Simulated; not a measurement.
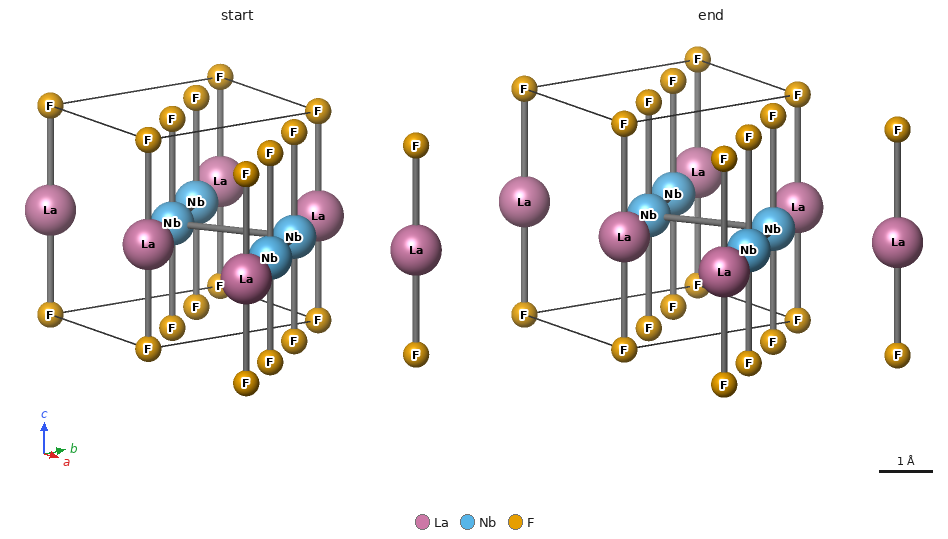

The structure of crystalline LaNb₂F₃ (a generated structure, set up in P6/mmm) (coarse preliminary run) before (left) and after (right) a relaxation, at one scale.

Style: ball-and-stick. Shown: the cell of the calculation, repeated 2 × 1 × 1 with one cell outlined, slightly off an axis.

Computed with DFT PBE, scalar-relativistic, plane waves, PAW. (plane-wave cutoff 420 eV; k-point mesh 6 × 6 × 4; occupations gaussian; smearing width 0.1 eV; no spin polarisation; cell and atoms relaxed; force threshold 0.04 eV/Å; at most 70 steps)

### Describe what moved and what it gained.

Over 4 accepted moves (6 points after the start) the energy falls by 207 meV per atom. All forces vanish by symmetry, so only the cell relaxes. Pressure: 22.09 GPa at the start and 0.10 GPa at the end. At 2 points the geometry stayed and the basis and grid were re-selected for the new cell (energy shift of 9.5 meV per atom at most each time). No atom moves by more than 0.005 Å relative to the cell. The drawn cell changes as follows: a = b 5.184 → 5.290 Å (+2.0 %), c 4.035 → 4.360 Å (+8.0 %); the volume changes by +12.5 %. Near-neighbour distances that change, for instance: F–Nb 2.018 → 2.180 Å, F–La 2.018 → 2.180 Å, La–Nb 2.993 → 3.054 Å, Nb–Nb 2.993 → 3.054 Å. The space group stays P6/mmm (No. 191). Cost: 29 s on 1 thread of Intel(R) Xeon(R) 6975P-C (Granite Rapids), with other jobs on the host, peak memory 0.49 GiB.

Limits of the set-up: the k-point mesh is coarse for a cell with partly filled bands.
